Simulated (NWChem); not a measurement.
# the pair AlH2SOF···CH3F: a chain of runs

Wanted: a single-point energy (singlet CH5AlF2OS, BLYP-D3(BJ)/def2-SVP), then the energy (singlet AlH2SOF, BLYP-D3(BJ)/def2-SVP), then a single-point energy (singlet CH3F, BLYP-D3(BJ)/def2-SVP), then the energy (singlet AlH2SOF, BLYP-D3(BJ)/def2-SVP), then the energy (singlet CH3F, BLYP-D3(BJ)/def2-SVP) of CH5AlF2OS and its partners. 

Program for the calculation: NWChem 7.3.0.

**1. The structure to begin with**

CH5AlF2OS has 11 atoms, charge 0, and is taken as a singlet. The two molecules were placed rigidly side by side, at 1.3 times their contact distance; the pair isn't optimised.

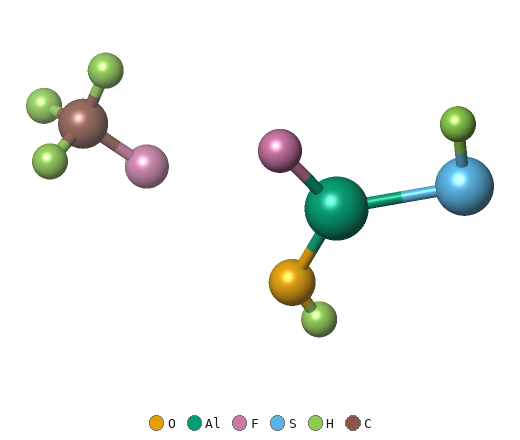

The structure, seen from a chosen angle (oxygen amber, aluminium teal, fluorine pink, sulfur blue, hydrogen green, carbon brown).

**2. The energy at BLYP-D3(BJ)/def2-SVP (run 1)**

Input file ch5alf2os.nw:

```
start ch5alf2os
title "CH5AlF2OS energy"
memory total 2200 mb
charge 0

geometry units atomic noautosym nocenter noautoz
   O      2.63159481    -0.84215645    -1.92978832
   Al     0.43762278    -0.47271499     0.33221385
   F      0.78287574    -2.06046288     2.97329508
   S     -2.80741493     1.99129890    -0.08050233
   H      2.61761083    -0.01634613    -3.53416580
   H     -3.66232702     1.40038154     2.23894751
   C      2.77528958    -9.82954272    -1.78715179
   F      2.13786606    -8.01429070    -3.53735944
   H      1.34924556    -9.85881458    -0.29511853
   H      4.62140083    -9.37375967    -0.98362135
   H      2.85180459   -11.66932338    -2.72016627
end

basis spherical bse
   * library def2-SVP
end

dft
   xc becke88 lyp
   disp vdw 4
   grid fine
   convergence energy 1e-08
   iterations 100
   mulliken
   noprint "final vectors analysis"
end

task dft
```

Run with:

```bash
$ nwchem ch5alf2os.nw > ch5alf2os.out
```

The log of the run:

```text
[...]
          Wavefunction type:  closed shell.
          No. of atoms     :    11
          No. of electrons :    66
[...]
          Charge           :     0
          Spin multiplicity:     1
[...]
          AO basis - number of functions:   117
[...]
              XC Information
              --------------
                    Becke 1988 Exchange Functional  1.000
              Lee-Yang-Parr Correlation Functional  1.000
[...]
 d= 0,ls=0.0,diis     1   -956.1376767821 -1.28D+03  1.91D-02  1.43D+00     1.6
[...]
 d= 0,ls=0.0,diis    11   -956.3003390169 -2.33D-09  2.68D-07  2.83D-09    14.5
         Total DFT energy =     -956.300339016903
      One electron energy =    -1972.178804993137
           Coulomb energy =      772.112406861831
    Exchange-Corr. energy =      -81.216635192949
 Nuclear repulsion energy =      324.994572813526
    Dispersion correction =       -0.011878506174
[...]
      Total Density - Mulliken Population Analysis
     ---------------------------------------------
    Atom       Charge   Shell Charges
 -----------   ------   -------------------------------------------------------
    1 O    8     8.38   1.99  1.07  0.62  2.90  1.78  0.01
    2 Al  13    12.28   2.00  1.98  0.72 -0.01  5.92  0.84  0.44  0.39
    3 F    9     9.35   1.99  1.12  0.79  3.36  2.08  0.00
    4 S   16    16.25   2.00  1.98  1.27  0.58  5.92  1.85  2.61  0.03
    5 H    1     0.83   0.69  0.07  0.07
    6 H    1     0.93   0.72  0.18  0.03
    7 C    6     5.74   1.98  0.92  0.11  2.06  0.62  0.06
    8 F    9     9.26   1.99  1.13  0.80  3.35  1.98  0.01
    9 H    1     1.00   0.76  0.22  0.02
   10 H    1     0.99   0.76  0.22  0.02
[...]
```

It took 15 s on 1 thread of Intel Xeon 6975P-C (Granite Rapids), shared host; peak memory 0.12 GiB.

**3. AlH2SOF: the energy at BLYP-D3(BJ)/def2-SVP (run 2)**

Input file geom.nw:

```
START geom
memory 2200 mb
charge 0

GEOMETRY units au noautosym nocenter noautoz
   O      2.63159481    -0.84215645    -1.92978832
   Al     0.43762278    -0.47271499     0.33221385
   F      0.78287574    -2.06046288     2.97329508
   S     -2.80741493     1.99129890    -0.08050233
   H      2.61761083    -0.01634613    -3.53416580
   H     -3.66232702     1.40038154     2.23894751
END

BASIS spherical bse
   O library def2-SVP
   Al library def2-SVP
   F library def2-SVP
   S library def2-SVP
   H library def2-SVP
END

DFT
   xc becke88 lyp
   disp vdw 4
   grid fine
   convergence energy 1e-08
   maxiter 100
   mulliken
   noprint "final vectors analysis"
END

TASK dft energy
```

Run with:

```bash
$ nwchem geom.nw > geom.out
```

The log of the run:

```text
[...]
          Wavefunction type:  closed shell.
          No. of atoms     :     6
          No. of electrons :    48
[...]
          Charge           :     0
          Spin multiplicity:     1
[...]
          AO basis - number of functions:    74
[...]
              XC Information
              --------------
                    Becke 1988 Exchange Functional  1.000
              Lee-Yang-Parr Correlation Functional  1.000
[...]
 d= 0,ls=0.0,diis     1   -816.5843975255 -1.02D+03  2.72D-02  1.07D+00     0.7
[...]
 d= 0,ls=0.0,diis    11   -816.7059402051 -2.79D-09  3.51D-07  1.25D-09     6.6
         Total DFT energy =     -816.705940205074
      One electron energy =    -1531.373481904884
           Coulomb energy =      578.434627874208
    Exchange-Corr. energy =      -64.254368479960
 Nuclear repulsion energy =      200.495830717836
    Dispersion correction =       -0.008548412274
[...]
      Total Density - Mulliken Population Analysis
     ---------------------------------------------
    Atom       Charge   Shell Charges
 -----------   ------   -------------------------------------------------------
    1 O    8     8.38   1.99  1.07  0.62  2.90  1.79  0.01
    2 Al  13    12.28   2.00  1.98  0.72 -0.01  5.92  0.84  0.44  0.39
    3 F    9     9.34   1.99  1.12  0.79  3.36  2.08  0.00
    4 S   16    16.25   2.00  1.98  1.27  0.58  5.92  1.85  2.61  0.03
    5 H    1     0.83   0.69  0.07  0.07
    6 H    1     0.92   0.72  0.17  0.03
[...]
```

It took 7.2 s on 1 thread of Intel Xeon 6975P-C (Granite Rapids), shared host; peak memory 0.12 GiB.

**4. CH3F: the energy at BLYP-D3(BJ)/def2-SVP (run 3)**

Input file ch3f.nw:

```
start ch3f
memory stack 880 mb heap 220 mb global 1100 mb

geometry noautosym nocenter noautoz
 C     1.468620   -5.201570   -0.945720
 F     1.131310   -4.240980   -1.871890
 H     0.713990   -5.217060   -0.156170
 H     2.445540   -4.960380   -0.520510
 H     1.509110   -6.175140   -1.439450
end

basis "ao basis" spherical bse
 * library def2-SVP
end

dft
 xc becke88 lyp
 disp vdw 4
 grid fine
 convergence energy 1e-08
 maxiter 100
 mulliken
 print low
end

task dft energy
```

Run with:

```bash
$ nwchem ch3f.nw > ch3f.out
```

The log of the run:

```text
[...]
 d= 0,ls=0.0,diis     1   -139.5516455241 -1.77D+02  2.18D-02  3.65D-01     0.3
[...]
 d= 0,ls=0.0,diis     7   -139.5927392502 -8.89D-09  2.59D-06  6.44D-09     1.4
         Total DFT energy =     -139.592739250204
      One electron energy =     -266.512624015515
           Coulomb energy =      106.434541916769
    Exchange-Corr. energy =      -16.963384613833
 Nuclear repulsion energy =       37.451371789238
    Dispersion correction =       -0.002644326863
[...]
      Total Density - Mulliken Population Analysis
     ---------------------------------------------
    Atom       Charge   Shell Charges
 -----------   ------   -------------------------------------------------------
    1 C    6     5.74   1.98  0.92  0.11  2.06  0.62  0.06
    2 F    9     9.26   1.99  1.13  0.80  3.35  1.98  0.01
    3 H    1     1.00   0.76  0.22  0.02
    4 H    1     1.00   0.76  0.22  0.02
    5 H    1     1.00   0.76  0.22  0.02
[...]
```

Run time: 1.9 s. Hardware: 1 thread of Intel Xeon 6975P-C (Granite Rapids), shared host; peak memory 0.11 GiB.

**5. AlH2SOF among ghost functions: a single-point energy at BLYP-D3(BJ)/def2-SVP (with ghost functions) (run 4)**

Input file nw.nw:

```
start nw
memory stack 880 mb heap 220 mb global 1100 mb
geometry units au noautosym nocenter noautoz
  O      2.63159481    -0.84215645    -1.92978832
  Al     0.43762278    -0.47271499     0.33221385
  F      0.78287574    -2.06046288     2.97329508
  S     -2.80741493     1.99129890    -0.08050233
  H      2.61761083    -0.01634613    -3.53416580
  H     -3.66232702     1.40038154     2.23894751
  bqC      2.775290    -9.829543    -1.787152
  bqF      2.137866    -8.014291    -3.537359
  bqH      1.349246    -9.858815    -0.295119
  bqH      4.621401    -9.373760    -0.983621
  bqH      2.851805   -11.669323    -2.720166
end
basis spherical bse
  O library def2-SVP
  Al library def2-SVP
  F library def2-SVP
  S library def2-SVP
  H library def2-SVP
  bqC library C def2-SVP
  bqF library F def2-SVP
  bqH library H def2-SVP
end
dft
  xc becke88 lyp
  mult 1
  disp vdw 4
  grid fine
  convergence energy 1e-08
  maxiter 100
  mulliken
  print low
end
task dft energy
```

Run with:

```bash
$ nwchem nw.nw > nw.out
```

The log of the run:

```text
[...]
 d= 0,ls=0.0,diis     1   -816.5844754560 -1.02D+03  1.72D-02  1.07D+00     1.5
[...]
 d= 0,ls=0.0,diis    11   -816.7060127539 -2.80D-09  2.26D-07  1.28D-09    14.4
         Total DFT energy =     -816.706012753863
      One electron energy =    -1531.372921154796
           Coulomb energy =      578.433880013011
    Exchange-Corr. energy =      -64.254253917640
 Nuclear repulsion energy =      200.495830717836
    Dispersion correction =       -0.008548412274
[...]
      Total Density - Mulliken Population Analysis
     ---------------------------------------------
    Atom       Charge   Shell Charges
 -----------   ------   -------------------------------------------------------
    1 O    8     8.38   1.99  1.07  0.62  2.90  1.79  0.01
    2 Al  13    12.28   2.00  1.98  0.72 -0.01  5.92  0.84  0.44  0.39
    3 F    9     9.34   1.99  1.12  0.79  3.36  2.08  0.00
    4 S   16    16.25   2.00  1.98  1.27  0.58  5.92  1.85  2.61  0.03
    5 H    1     0.83   0.69  0.07  0.07
    6 H    1     0.92   0.72  0.17  0.03
    7 X    0    -0.00  -0.00 -0.00  0.00  0.00 -0.00 -0.00
    8 X    0     0.00   0.00 -0.00 -0.00 -0.00  0.00 -0.00
    9 X    0     0.00   0.00  0.00 -0.00
   10 X    0     0.00  -0.00  0.00 -0.00
[...]
```

Run time: 15 s. Hardware: 1 thread of Intel Xeon 6975P-C (Granite Rapids), shared host; peak memory 0.12 GiB.

**6. CH3F among ghost functions: the energy at BLYP-D3(BJ)/def2-SVP (with ghost functions) (run 5)**

Input file mymol.nw:

```
start mymol
memory 2200 mb

geometry noautosym nocenter noautoz
C     1.468620   -5.201570   -0.945720
F     1.131310   -4.240980   -1.871890
H     0.713990   -5.217060   -0.156170
H     2.445540   -4.960380   -0.520510
H     1.509110   -6.175140   -1.439450
bqO      1.392580    -0.445650    -1.021200
bqAl     0.231580    -0.250150     0.175800
bqF      0.414280    -1.090350     1.573400
bqS     -1.485620     1.053750    -0.042600
bqH      1.385180    -0.008650    -1.870200
bqH     -1.938020     0.741050     1.184800
end

basis spherical bse
C library def2-SVP
F library def2-SVP
H library def2-SVP
bqO library O def2-SVP
bqAl library Al def2-SVP
bqF library F def2-SVP
bqS library S def2-SVP
bqH library H def2-SVP
end

dft
xc becke88 lyp
mult 1
disp vdw 4
grid fine
convergence energy 1e-08
maxiter 100
mulliken
noprint "final vectors analysis"
end

task dft energy
```

Run with:

```bash
$ nwchem mymol.nw > mymol.out
```

The log of the run:

```text
[...]
          Wavefunction type:  closed shell.
          No. of atoms     :    11
          No. of electrons :    18
[...]
          Charge           :     0
          Spin multiplicity:     1
[...]
          AO basis - number of functions:   117
[...]
              XC Information
              --------------
                    Becke 1988 Exchange Functional  1.000
              Lee-Yang-Parr Correlation Functional  1.000
[...]
 d= 0,ls=0.0,diis     1   -139.5521788547 -1.77D+02  8.03D-03  3.65D-01     1.2
[...]
 d= 0,ls=0.0,diis     7   -139.5934227648 -8.72D-09  9.78D-07  6.78D-09     8.7
         Total DFT energy =     -139.593422764800
      One electron energy =     -266.499394569579
           Coulomb energy =      106.419164896757
    Exchange-Corr. energy =      -16.961920554354
 Nuclear repulsion energy =       37.451371789238
    Dispersion correction =       -0.002644326863
[...]
      Total Density - Mulliken Population Analysis
     ---------------------------------------------
    Atom       Charge   Shell Charges
 -----------   ------   -------------------------------------------------------
    1 C    6     5.74   1.98  0.92  0.11  2.06  0.62  0.06
    2 F    9     9.26   1.99  1.13  0.80  3.35  1.98  0.01
    3 H    1     1.00   0.76  0.22  0.02
    4 H    1     1.00   0.76  0.22  0.02
    5 H    1     1.00   0.76  0.22  0.02
    6 X    0    -0.00  -0.00  0.00 -0.00 -0.00 -0.00 -0.00
    7 X    0     0.00  -0.00 -0.00 -0.00  0.00 -0.00 -0.00  0.00 -0.00
    8 X    0    -0.00  -0.00  0.00 -0.00 -0.00 -0.00 -0.00
    9 X    0    -0.00  -0.00 -0.00 -0.00  0.00 -0.00 -0.00 -0.00 -0.00
   10 X    0    -0.00   0.00 -0.00 -0.00
[...]
```

It took 9.3 s on 1 thread of Intel Xeon 6975P-C (Granite Rapids), shared host; peak memory 0.13 GiB.

**7. Outcome**

```
                                                                                                                   quantity          value
                                                                                  run 1, BLYP-D3(BJ)/def2-SVP: total energy  -956.30034 Eh
                                                                                 run 1, BLYP-D3(BJ)/def2-SVP: dipole moment         0.33 D
                                                                             run 1, BLYP-D3(BJ)/def2-SVP: dispersion energy  -31.19 kJ/mol
                                                                                                      AlH2SOF: total energy  -816.70594 Eh
                                                                                                     AlH2SOF: dipole moment         1.56 D
                                                                                                 AlH2SOF: dispersion energy  -22.44 kJ/mol
                                                                                                         CH3F: total energy  -139.59274 Eh
                                                                                                    CH3F: dispersion energy   -6.94 kJ/mol
                                                                                AlH2SOF among ghost functions: total energy  -816.70601 Eh
                                                                           AlH2SOF among ghost functions: dispersion energy  -22.44 kJ/mol
                                                                                   CH3F among ghost functions: total energy  -139.59342 Eh
                                                                                  CH3F among ghost functions: dipole moment         1.64 D
                                                                              CH3F among ghost functions: dispersion energy   -6.94 kJ/mol
              interaction energy of the rigid parts AlH2SOF and CH3F (parts in their own basis; closest atoms 3.90 Å apart)      -0.045 eV
interaction energy of the rigid parts AlH2SOF and CH3F (parts in the whole basis, counterpoise; closest atoms 3.90 Å apart)      -0.025 eV
```

The interaction energy of the rigid parts AlH2SOF and CH3F (parts in their own basis; closest atoms 3.90 Å apart) is −0.05 eV (−4.4 kJ/mol): the parts attract. Without counterpoise this holds the superposition error of the basis. The interaction energy of the rigid parts AlH2SOF and CH3F (parts in the whole basis, counterpoise; closest atoms 3.90 Å apart) is −0.02 eV (−2.4 kJ/mol): the parts attract. The basis-set superposition error is 2.0 kJ/mol. Mulliken charges (run 1, BLYP-D3(BJ)/def2-SVP) run from -0.38 on O1 to +0.72 on Al2; they depend strongly on the basis.
